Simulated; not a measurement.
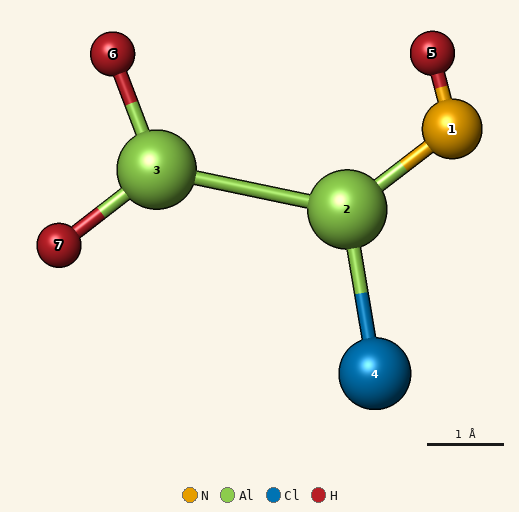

The input geometry (ball-and-stick view, seen on its broad side; atoms are numbered from 1 in the order of the input). Sticks mark near contacts.

**Run report: Al₂NH₃Cl (charge −1), nudged elastic band**

Al₂NH₃Cl, charge −1, computed with UKS PBE/def2-SVP.

It belongs to a series of runs on one base structure; here: band between the two ends. Figures and captions count atoms from 1; the log counts them from 0 in places.

Input
```yaml
crystal:
  periodic: [false, false, false]
  atoms:
    - { symbol: "N", position_ang: [-2.329139, 0.602318, 0.193398] }
    - { symbol: Al, position_ang: [-0.910339, -0.201261, -0.453515] }
    - { symbol: Al, position_ang: [1.565472, -0.084798, 0.270074] }
    - { symbol: Cl, position_ang: [-1.17785, -1.534333, -2.193532] }
    - { symbol: H, position_ang: [-2.116055, 1.201806, 1.012739] }
    - { symbol: H, position_ang: [2.068325, 0.79163, 1.564887] }
    - { symbol: H, position_ang: [2.899586, -0.775351, -0.39406] }
total_charge: -1
magnetization:
  spin_polarized: true
basis:
  gaussian: { orbitals: def2-SVP }
hamiltonian:
  xc: pbe
neb:
  order_check: false
  images: 7
  f_tol: 0.05
  max_iterations: 60
  spring: 20.0
  final_atoms:
    - { symbol: "N", position_ang: [-0.64006876, 0.51614858, 0.03624033] }
    - { symbol: Al, position_ang: [-0.66406163, -1.09009942, -0.79830074] }
    - { symbol: Al, position_ang: [1.15235906, 0.16502753, 0.49180331] }
    - { symbol: Cl, position_ang: [-2.58357822, -1.67587091, -1.76835674] }
    - { symbol: H, position_ang: [-1.22132076, 1.33516793, 0.25391041] }
    - { symbol: H, position_ang: [1.57388869, -0.2097216, 2.03280072] }
    - { symbol: H, position_ang: [2.38278162, 0.95935888, -0.24810628] }
  initial_path:
    images:
      - { positions_ang: [[-2.329139, 0.602318, 0.193398], [-0.910339, -0.201261, -0.453515], [1.565472, -0.084798, 0.270074], [-1.17785, -1.534333, -2.193532], [-2.116055, 1.201806, 1.012739], [2.068325, 0.79163, 1.564887], [2.899586, -0.775351, -0.39406]] }
      - { positions_ang: [[-2.38030633, 0.59445134, 0.17803646], [-0.96286235, -0.194542, -0.46015151], [1.50721124, -0.08331612, 0.25386173], [-1.18982536, -1.52268534, -2.18183738], [-1.82455898, 1.13600808, 0.99701397], [1.96838156, 0.80143047, 1.55070255], [2.88196022, -0.73133544, -0.33763482]] }
      - { positions_ang: [[-2.43147366, 0.58658469, 0.16267493], [-1.01538569, -0.18782299, -0.46678803], [1.44895049, -0.08183425, 0.23764947], [-1.20180072, -1.51103768, -2.17014276], [-1.53306296, 1.07021017, 0.98128894], [1.86843812, 0.81123094, 1.5365181], [2.86433444, -0.68731987, -0.28120965]] }
      - { positions_ang: [[-2.482641, 0.57871803, 0.14731339], [-1.06790904, -0.18110399, -0.47342454], [1.39068973, -0.08035237, 0.2214372], [-1.21377608, -1.49939003, -2.15844814], [-1.24156695, 1.00441225, 0.96556392], [1.76849467, 0.82103141, 1.52233365], [2.84670866, -0.64330431, -0.22478447]] }
      - { positions_ang: [[-2.53380833, 0.57085138, 0.13195186], [-1.12043239, -0.17438499, -0.48006106], [1.33242897, -0.07887049, 0.20522493], [-1.22575144, -1.48774237, -2.14675352], [-0.95007093, 0.93861434, 0.94983889], [1.66855123, 0.83083188, 1.5081492], [2.82908288, -0.59928875, -0.1683593]] }
      - { positions_ang: [[-2.06037344, 0.55717568, 0.10802398], [-1.0063397, -0.4033136, -0.55962098], [1.28741149, -0.01789599, 0.27686953], [-1.56520813, -1.5347745, -2.05215433], [-1.01788339, 1.03775274, 0.77585677], [1.6448856, 0.57069351, 1.63931208], [2.71750757, -0.20962684, -0.18829604]] }
      - { positions_ang: [[-1.58693854, 0.54349998, 0.08409609], [-0.89224701, -0.63224221, -0.6391809], [1.24239401, 0.04307852, 0.34851412], [-1.90466483, -1.58180664, -1.95755513], [-1.08569584, 1.13689113, 0.60187465], [1.62121996, 0.31055514, 1.77047496], [2.60593225, 0.18003507, -0.20823279]] }
      - { positions_ang: [[-1.11350365, 0.52982428, 0.06016821], [-0.77815432, -0.86117081, -0.71874082], [1.19737653, 0.10405302, 0.42015872], [-2.24412153, -1.62883877, -1.86295594], [-1.1535083, 1.23602953, 0.42789253], [1.59755433, 0.05041677, 1.90163784], [2.49435694, 0.56969698, -0.22816954]] }
      - { positions_ang: [[-0.64006876, 0.51614858, 0.03624033], [-0.66406163, -1.09009942, -0.79830074], [1.15235906, 0.16502753, 0.49180331], [-2.58357822, -1.67587091, -1.76835674], [-1.22132076, 1.33516793, 0.25391041], [1.57388869, -0.2097216, 2.03280072], [2.38278162, 0.95935888, -0.24810628]] }
```

Hardware: 2 threads of Intel Xeon (Sapphire Rapids), 16 GiB of memory available, shared host.

Run as:
```bash
dft run input.yaml --threads 2 --pin off --max-ram 3072MiB --backend cpu --events-out ev --progress --plain --runs-dir out
```

Output
```
Engine: dft, x86_64-unknown-linux-gnu
Functional definition: PBE
  parameter kappa = 0.804
  parameter beta = 0.06672455060314922
  exchange = pbe_x(kappa = kappa, mu = beta*pi^2/3)
  correlation = pbe_c(beta = beta)
927 factors; their error is unknown
mean field evaluation 1: about -27224.4128 eV, gradient 4.2e1 eV
mean field evaluation 2: about -27081.6345 eV, gradient 1.1e2 eV
mean field evaluation 4: about -27207.2254 eV, gradient 4.9e1 eV
mean field evaluation 8: about -27233.7543 eV, gradient 1.3e0 eV
mean field evaluation 16: about -27233.7133 eV, gradient 1.0e-3 eV
mean field evaluation 32: about -27233.5132 eV, gradient 1.3e0 eV
mean field -27233.71329498 eV, -1000.8205039165 hartree, gradient 1.9e-5 eV, S^2 0.000000; 6 other end points of the search recorded, 0 dependent functions left out
the calculation of the forces begins
reference -27233.71333661 eV, -1000.8205054467 hartree; 27, 27 occupied and 56, 56 virtual orbitals, 927 factors
927 factors; their error is unknown
mean field evaluation 64: about -27235.3753 eV, gradient 7.9e-3 eV
mean field -27235.37529736 eV, -1000.8815813775 hartree, gradient 3.9e-5 eV, S^2 0.000000; 0 other end points of the search recorded, 0 dependent functions left out
[... from here on the field's lines of each further geometry are left out, up to the last ...]
NEB iter   1: max|band force component| = 1.805e1 eV/Å  barrier→ = 3.0785 eV  barrier← = 4.7405 eV  Δτ_max = 0.2000 Å  (788 SCF iters)
NEB iter   2: max|band force component| = 4.754e0 eV/Å  barrier→ = 2.6514 eV  barrier← = 4.3134 eV  Δτ_max = 0.2000 Å  (261 SCF iters)
NEB iter   3: max|band force component| = 1.041e1 eV/Å  barrier→ = 1.5087 eV  barrier← = 3.1708 eV  Δτ_max = 0.1001 Å  (256 SCF iters)
NEB iter   4: max|band force component| = 5.338e0 eV/Å  barrier→ = 0.9175 eV  barrier← = 2.5795 eV  Δτ_max = 0.1977 Å  (235 SCF iters)
NEB iter   5: max|band force component| = 4.093e0 eV/Å  barrier→ = 0.4387 eV  barrier← = 2.1007 eV  Δτ_max = 0.1973 Å  (253 SCF iters)
NEB iter   6: max|band force component| = 3.482e0 eV/Å  barrier→ = 0.4209 eV  barrier← = 2.0829 eV  Δτ_max = 0.1960 Å  (244 SCF iters)
NEB iter   7: max|band force component| = 2.268e0 eV/Å  barrier→ = 0.3185 eV  barrier← = 1.9805 eV  Δτ_max = 0.2000 Å  (242 SCF iters)
NEB iter   8: max|band force component| = 1.346e0 eV/Å  barrier→ = 0.2752 eV  barrier← = 1.9372 eV  Δτ_max = 0.2000 Å  (242 SCF iters)
NEB iter   9: max|band force component| = 7.442e-1 eV/Å  barrier→ = 0.0723 eV  barrier← = 1.7343 eV  Δτ_max = 0.1979 Å  (244 SCF iters)
NEB iter  10: max|band force component| = 1.756e0 eV/Å  barrier→ = 0.0282 eV  barrier← = 1.6903 eV  Δτ_max = 0.1001 Å  (244 SCF iters)
NEB iter  11: max|band force component| = 5.400e-1 eV/Å  barrier→ = 0.0003 eV  barrier← = 1.6623 eV  Δτ_max = 0.1989 Å  (232 SCF iters)
NEB iter  12: max|band force component| = 2.102e-1 eV/Å  barrier→ = -0.0023 eV  barrier← = 1.6597 eV  CI = image 1  Δτ_max = 0.1912 Å  (235 SCF iters)
NEB iter  13: max|band force component| = 6.090e-1 eV/Å  barrier→ = -0.0042 eV  barrier← = 1.6578 eV  CI = image 1  Δτ_max = 0.1016 Å  (233 SCF iters)
NEB iter  14: max|band force component| = 1.569e-1 eV/Å  barrier→ = -0.0034 eV  barrier← = 1.6587 eV  CI = image 1  Δτ_max = 0.1046 Å  (230 SCF iters)
NEB iter  15: max|band force component| = 1.110e-1 eV/Å  barrier→ = -0.0031 eV  barrier← = 1.6589 eV  CI = image 1  Δτ_max = 0.1984 Å  (233 SCF iters)
NEB iter  16: max|band force component| = 2.082e0 eV/Å  barrier→ = 0.0225 eV  barrier← = 1.6845 eV  CI = image 2  Δτ_max = 0.0999 Å  (248 SCF iters)
NEB iter  17: max|band force component| = 2.277e-1 eV/Å  barrier→ = 0.0043 eV  barrier← = 1.6663 eV  CI = image 2  Δτ_max = 0.2000 Å  (231 SCF iters)
NEB iter  18: max|band force component| = 5.052e0 eV/Å  barrier→ = 0.0159 eV  barrier← = 1.6779 eV  CI = image 1  Δτ_max = 0.0998 Å  (234 SCF iters)
NEB iter  19: max|band force component| = 1.812e0 eV/Å  barrier→ = 0.0296 eV  barrier← = 1.6916 eV  CI = image 2  Δτ_max = 0.2000 Å  (229 SCF iters)
NEB iter  20: max|band force component| = 3.847e-1 eV/Å  barrier→ = 0.0353 eV  barrier← = 1.6973 eV  CI = image 2  Δτ_max = 0.1892 Å  (234 SCF iters)
NEB iter  21: max|band force component| = 4.220e-1 eV/Å  barrier→ = 0.0462 eV  barrier← = 1.7082 eV  CI = image 2  Δτ_max = 0.2000 Å  (235 SCF iters)
NEB iter  22: max|band force component| = 3.615e-1 eV/Å  barrier→ = 0.0347 eV  barrier← = 1.6967 eV  CI = image 2  Δτ_max = 0.2000 Å  (236 SCF iters)
NEB iter  23: max|band force component| = 3.110e-1 eV/Å  barrier→ = -0.0034 eV  barrier← = 1.6586 eV  CI = image 2  Δτ_max = 0.2000 Å  (241 SCF iters)
NEB iter  24: max|band force component| = 9.725e0 eV/Å  barrier→ = -0.0143 eV  barrier← = 1.6477 eV  CI = image 1  Δτ_max = 0.1015 Å  (240 SCF iters)
NEB iter  25: max|band force component| = 1.104e1 eV/Å  barrier→ = -0.0090 eV  barrier← = 1.6530 eV  CI = image 1  Δτ_max = 0.1894 Å  (228 SCF iters)
NEB iter  26: max|band force component| = 3.062e0 eV/Å  barrier→ = 0.2652 eV  barrier← = 1.9272 eV  CI = image 2  Δτ_max = 0.1352 Å  (233 SCF iters)
NEB iter  27: max|band force component| = 3.276e-1 eV/Å  barrier→ = 0.0044 eV  barrier← = 1.6664 eV  CI = image 2  Δτ_max = 0.1423 Å  (226 SCF iters)
NEB iter  28: max|band force component| = 1.032e1 eV/Å  barrier→ = -0.0144 eV  barrier← = 1.6476 eV  CI = image 1  Δτ_max = 0.1952 Å  (224 SCF iters)
NEB iter  29: max|band force component| = 2.162e0 eV/Å  barrier→ = 0.1650 eV  barrier← = 1.8270 eV  CI = image 2  Δτ_max = 0.1313 Å  (238 SCF iters)
NEB iter  30: max|band force component| = 3.274e-1 eV/Å  barrier→ = -0.0009 eV  barrier← = 1.6611 eV  CI = image 2  Δτ_max = 0.1679 Å  (225 SCF iters)
NEB iter  31: max|band force component| = 8.712e0 eV/Å  barrier→ = -0.0128 eV  barrier← = 1.6492 eV  CI = image 1  Δτ_max = 0.2000 Å  (227 SCF iters)
NEB iter  32: max|band force component| = 7.411e0 eV/Å  barrier→ = 0.0800 eV  barrier← = 1.7420 eV  CI = image 2  Δτ_max = 0.1809 Å  (234 SCF iters)
NEB iter  33: max|band force component| = 5.189e0 eV/Å  barrier→ = 0.0060 eV  barrier← = 1.6680 eV  CI = image 1  Δτ_max = 0.1946 Å  (229 SCF iters)
NEB iter  34: max|band force component| = 4.542e0 eV/Å  barrier→ = 0.0609 eV  barrier← = 1.7229 eV  CI = image 2  Δτ_max = 0.1979 Å  (239 SCF iters)
NEB iter  35: max|band force component| = 6.150e0 eV/Å  barrier→ = 0.0120 eV  barrier← = 1.6740 eV  CI = image 1  Δτ_max = 0.2000 Å  (231 SCF iters)
NEB iter  36: max|band force component| = 5.289e0 eV/Å  barrier→ = 0.0498 eV  barrier← = 1.7118 eV  CI = image 2  Δτ_max = 0.2000 Å  (247 SCF iters)
NEB iter  37: max|band force component| = 3.748e-1 eV/Å  barrier→ = 0.0252 eV  barrier← = 1.6872 eV  CI = image 2  Δτ_max = 0.1692 Å  (241 SCF iters)
NEB iter  38: max|band force component| = 3.647e0 eV/Å  barrier→ = -0.0017 eV  barrier← = 1.6603 eV  CI = image 1  Δτ_max = 0.1983 Å  (227 SCF iters)
NEB iter  39: max|band force component| = 1.975e-1 eV/Å  barrier→ = -0.0015 eV  barrier← = 1.6606 eV  CI = image 1  Δτ_max = 0.0649 Å  (241 SCF iters)
NEB iter  40: max|band force component| = 1.077e-1 eV/Å  barrier→ = -0.0011 eV  barrier← = 1.6609 eV  CI = image 1  Δτ_max = 0.1046 Å  (231 SCF iters)
NEB iter  41: max|band force component| = 8.684e-2 eV/Å  barrier→ = -0.0026 eV  barrier← = 1.6594 eV  CI = image 1  Δτ_max = 0.0828 Å  (230 SCF iters)
the calculation of the forces begins
reference -27235.29546591 eV, -1000.8786476261 hartree; 27, 27 occupied and 56, 56 virtual orbitals, 927 factors
927 factors; their error is unknown
mean field evaluation 2656: about -27233.7170 eV, gradient 8.9e-5 eV
mean field evaluation 2688: about -27233.4794 eV, gradient 2.1e0 eV
mean field -27233.71695122 eV, -1000.8206382811 hartree, gradient 1.1e-5 eV, S^2 0.000000; 7 other end points of the search recorded, 0 dependent functions left out
the calculation of the forces begins
reference -27233.71699263 eV, -1000.8206398028 hartree; 27, 27 occupied and 56, 56 virtual orbitals, 927 factors
NEB iter  42: max|band force component| = 4.045e-2 eV/Å  barrier→ = -0.0037 eV  barrier← = 1.6583 eV  CI = image 1  Δτ_max = 0.0000 Å  (696 SCF iters)
```

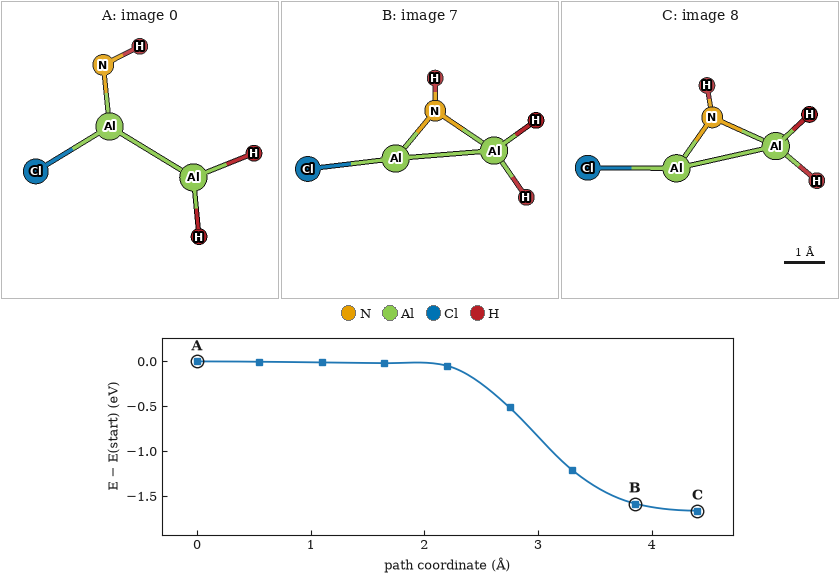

Images of the last band (counted from 0; ball-and-stick, seen at a tilt) above the energy along the path; the line is a cubic interpolation that uses the forces. No image lies above both ends; the end is 1.662 eV below the start. The path is 4.40 Å long. The band converged in 42 iterations.

```
Total energy: -27233.71699263 eV, -1000.8206398028 hartree
Atom 0 at    -2.267074     0.720127     0.097751 Å, force    -0.019806    -0.031482    -0.044227 eV/Å
Atom 1 at    -0.915216    -0.263920    -0.424962 Å, force     0.005450     0.013209     0.010637 eV/Å
Atom 2 at     1.553562    -0.140499     0.306941 Å, force    -0.016709    -0.005888     0.005496 eV/Å
Atom 3 at    -1.229528    -1.666986    -2.100717 Å, force    -0.008132     0.008689     0.014975 eV/Å
Atom 4 at    -2.083559     1.304872     0.932300 Å, force     0.023778     0.013185     0.019287 eV/Å
Atom 5 at     2.025806     0.521420     1.733777 Å, force    -0.001023    -0.004756     0.003765 eV/Å
Atom 6 at     2.916010    -0.475003    -0.545099 Å, force     0.016442     0.007044    -0.009933 eV/Å
Dipole moment:     0.220786    -0.262523    -0.098582 e Å
this run last wrote the band of iteration 42 to [file]
```

The last band as extended XYZ (Å, eV, eV/Å)
```
7
Properties=species:S:1:pos:R:3:forces:R:3 image=0 energy=-27233.71330
N    -2.3291    0.6023    0.1934   -0.0009   0.0000  -0.0022
Al   -0.9103   -0.2013   -0.4535    0.0019   0.0009   0.0019
Al    1.5655   -0.0848    0.2701   -0.0007   0.0002   0.0004
Cl   -1.1779   -1.5343   -2.1935   -0.0019  -0.0009  -0.0003
H    -2.1161    1.2018    1.0127    0.0003  -0.0003   0.0002
H     2.0683    0.7916    1.5649    0.0004  -0.0006   0.0007
H     2.8996   -0.7754   -0.3941    0.0010   0.0007  -0.0007
7
Properties=species:S:1:pos:R:3:forces:R:3 image=1 energy=-27233.71695
N    -2.2671    0.7201    0.0978   -0.0198  -0.0315  -0.0442
Al   -0.9152   -0.2639   -0.4250    0.0054   0.0132   0.0106
Al    1.5536   -0.1405    0.3069   -0.0167  -0.0059   0.0055
Cl   -1.2295   -1.6670   -2.1007   -0.0081   0.0087   0.0150
H    -2.0836    1.3049    0.9323    0.0238   0.0132   0.0193
H     2.0258    0.5214    1.7338   -0.0010  -0.0048   0.0038
H     2.9160   -0.4750   -0.5451    0.0164   0.0070  -0.0099
7
Properties=species:S:1:pos:R:3:forces:R:3 image=2 energy=-27233.72442
N    -2.1470    0.8591   -0.0137    0.0225   0.0017   0.0254
Al   -0.9182   -0.3084   -0.4513    0.0075   0.0039   0.0102
Al    1.5208   -0.2215    0.3507    0.0071  -0.0087  -0.0068
Cl   -1.3547   -1.7476   -2.0607   -0.0084  -0.0033  -0.0062
H    -1.9392    1.4224    0.8313   -0.0111  -0.0022  -0.0280
H     1.9356    0.1925    1.8845   -0.0070  -0.0015   0.0045
H     2.9026   -0.1964   -0.5408   -0.0107   0.0102   0.0009
7
Properties=species:S:1:pos:R:3:forces:R:3 image=3 energy=-27233.73318
N    -1.9362    0.9090   -0.0612    0.0005  -0.0017  -0.0213
Al   -0.9075   -0.4343   -0.4893    0.0104   0.0125   0.0187
Al    1.4772   -0.2602    0.3666    0.0009  -0.0097  -0.0067
Cl   -1.5456   -1.8383   -2.0516   -0.0174  -0.0147  -0.0069
H    -1.7174    1.4738    0.7756    0.0067   0.0018   0.0087
H     1.7941    0.0516    1.9456   -0.0056  -0.0067   0.0078
H     2.8355    0.0985   -0.4856    0.0044   0.0185  -0.0003
7
Properties=species:S:1:pos:R:3:forces:R:3 image=4 energy=-27233.76181
N    -1.5308    0.8830    0.0213    0.2634  -0.0282   0.0144
Al   -0.8667   -0.5927   -0.5316    0.0204  -0.1017  -0.0087
Al    1.4086   -0.2166    0.3648   -0.0528   0.0167  -0.0010
Cl   -1.7291   -1.8833   -2.0802   -0.1110  -0.0535  -0.0452
H    -1.7360    1.5764    0.7365   -0.0240   0.0771   0.0037
H     1.7109   -0.0297    1.9618   -0.0359  -0.0285   0.0100
H     2.7431    0.2628   -0.4726   -0.0600   0.1180   0.0269
7
Properties=species:S:1:pos:R:3:forces:R:3 image=5 energy=-27234.22652
N    -1.1497    0.8086    0.1869    0.8542  -0.1589   0.3333
Al   -0.8625   -0.7063   -0.6005    0.0194  -0.2368  -0.1793
Al    1.2594   -0.0601    0.3799   -0.3323   0.3348   0.0828
Cl   -1.8853   -1.9375   -2.1004   -0.3316  -0.0958  -0.1063
H    -1.6818    1.5569    0.6487    0.1426  -0.0054  -0.2431
H     1.6942   -0.0391    1.9569   -0.0979  -0.0487   0.0445
H     2.6258    0.3773   -0.4715   -0.2544   0.2108   0.0681
7
Properties=species:S:1:pos:R:3:forces:R:3 image=6 energy=-27234.92275
N    -0.8696    0.7127    0.2193    0.5615  -0.2165   0.0493
Al   -0.8208   -0.8457   -0.6508    0.1001  -0.2843  -0.1128
Al    1.1188    0.0822    0.4370   -0.2935   0.2986   0.1324
Cl   -2.0998   -1.9077   -2.0930   -0.3739   0.0566  -0.0311
H    -1.4520    1.5032    0.5595    0.4317  -0.1294  -0.1921
H     1.6518   -0.0412    1.9826   -0.1176  -0.0018   0.0761
H     2.4718    0.4965   -0.4547   -0.3083   0.2767   0.0782
7
Properties=species:S:1:pos:R:3:forces:R:3 image=7 energy=-27235.29542
N    -0.7213    0.5935    0.1427    0.0944  -0.0815  -0.0410
Al   -0.7424   -1.0043   -0.7029    0.0562  -0.1087  -0.0348
Al    1.1107    0.1204    0.5001   -0.0097   0.0344   0.0361
Cl   -2.3713   -1.7504   -2.0109   -0.1525   0.0835   0.0506
H    -1.2521    1.4394    0.4009    0.1063  -0.0603  -0.0978
H     1.5935   -0.0734    2.0546   -0.0343  -0.0111   0.0430
H     2.3829    0.6748   -0.3844   -0.0604   0.1437   0.0439
7
Properties=species:S:1:pos:R:3:forces:R:3 image=8 energy=-27235.37530
N    -0.6401    0.5161    0.0362    0.0158  -0.0116  -0.0013
Al   -0.6641   -1.0901   -0.7983    0.0029  -0.0061   0.0012
Al    1.1524    0.1650    0.4918   -0.0002  -0.0036  -0.0037
Cl   -2.5836   -1.6759   -1.7684   -0.0057  -0.0003  -0.0036
H    -1.2213    1.3352    0.2539   -0.0053   0.0142   0.0065
H     1.5739   -0.2097    2.0328   -0.0033   0.0049  -0.0027
H     2.3828    0.9594   -0.2481   -0.0043   0.0024   0.0036
```

Key numbers

| quantity | value |
| --- | --- |
| outcome | converged |
| highest image above the start | −0.004 eV |
| highest image above the end | 1.658 eV |
| wall time | 6.8 min (CPU time 13 min) |
| peak memory | 0.18 GiB |

Notes

Whether the highest image is a saddle point, and of what order, was not checked.
